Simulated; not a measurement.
**MgPd: one candidate structure**

Where does MgPd go from the start given, litharge type (P4/nmm, No. 129)?

Method: DFT PBE, scalar-relativistic, plane waves, PAW.

## 1. The starting structure

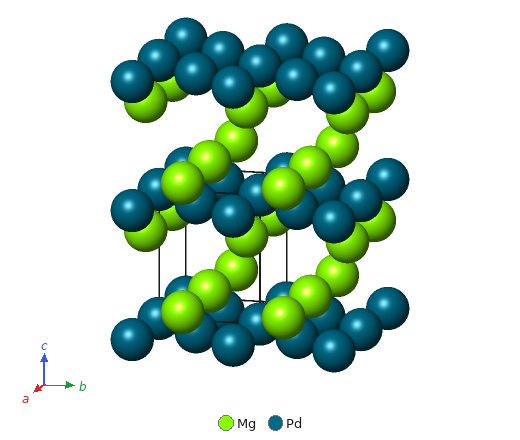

The starting structure, seen slightly off an axis (magnesium green, palladium blue). 2×2×2 cells are drawn. Atoms on the faces are drawn again on the opposite ones.

Structure file:

```cif
data_structure
_symmetry_space_group_name_H-M 'P4/nmm:1'
_symmetry_Int_Tables_number 129
_cell_length_a 3.7037
_cell_length_b 3.7037
_cell_length_c 4.6800
_cell_angle_alpha 90.000
_cell_angle_beta 90.000
_cell_angle_gamma 90.000
_cell_volume 64.20
loop_
_atom_site_label
_atom_site_type_symbol
_atom_site_symmetry_multiplicity
_atom_site_Wyckoff_symbol
_atom_site_fract_x
_atom_site_fract_y
_atom_site_fract_z
_atom_site_occupancy
Mg1 Mg 2 c 0.00000 0.50000 0.23510 1
Pd1 Pd 2 a 0.00000 0.00000 0.00000 1
```

## 2. Probe: one point at the start

Input file input.yaml:

```yaml
crystal:
  lattice:
    - [3.7037497373, 0.0, 0.0]
    - [0.0, 3.7037497373, 0.0]
    - [0.0, 0.0, 4.6800098582]
  atoms:
    - { symbol: Mg, position: [0.0, 0.5, 0.2351] }
    - { symbol: Mg, position: [0.5, 0.0, 0.7649] }
    - { symbol: Pd, position: [0.0, 0.0, 0.0] }
    - { symbol: Pd, position: [0.5, 0.5, 0.0] }
basis:
  ecutwfc: 420
kpoints:
  mp_grid: { grid: [6, 6, 4] }
hamiltonian:
  xc: pbe
scf:
  occupations: { method: gaussian, width: 0.1 }
  lower_state_search: "off"
output:
  forces: true
  stress: true
  eigenvalues: true
```

The run is started by

```sh
$ dft run input.yaml --threads 1 --pin off --max-ram 2560MiB --backend cpu --events-out ev --progress --plain --runs-dir out
```

The log of the run, cut to the lines that bear on the results:

```text
[...]
SCF converged after 7 iterations
Free energy (F): -17788.117690 eV
[...]
E sigma→0 (E₀):  -17788.113603 eV
Entropy (-TS):   -0.008174 eV (-2.044 meV/atom)
Fermi energy:    13.404339 eV
[...]
--- Forces (eV/Å), atoms counted from 1 ---
  atom   1  Mg    -0.00000000     0.00000000     8.52431198
  atom   2  Mg     0.00000000     0.00000000    -8.52431198
  atom   3  Pd     0.00000000     0.00000000    -0.00000000
  atom   4  Pd    -0.00000000     0.00000000    -0.00000000
[...]
--- Stress (GPa, compression-positive) ---
       77.100667      -0.000000      -0.000000
       -0.000000      77.100667       0.000000
       -0.000000       0.000000      40.254466
  P = ⅓ Tr σ = 64.8186 GPa (648.186 kbar)
--- Band table (eV; the first three rows and the last of 30) ---
[...]
```

Run time: 2.8 s. Hardware: 1 thread of Intel Xeon Platinum 8375C at 2.90GHz (Ice Lake), shared host; peak memory 0.39 GiB.

The probe gives pressure 64.8 GPa, largest force 8.52 eV/Å, gap on this mesh none (metal). Stress or forces are large, so a loose relaxation on a coarse mesh comes first.

(Part 1 of 3 ends here.)
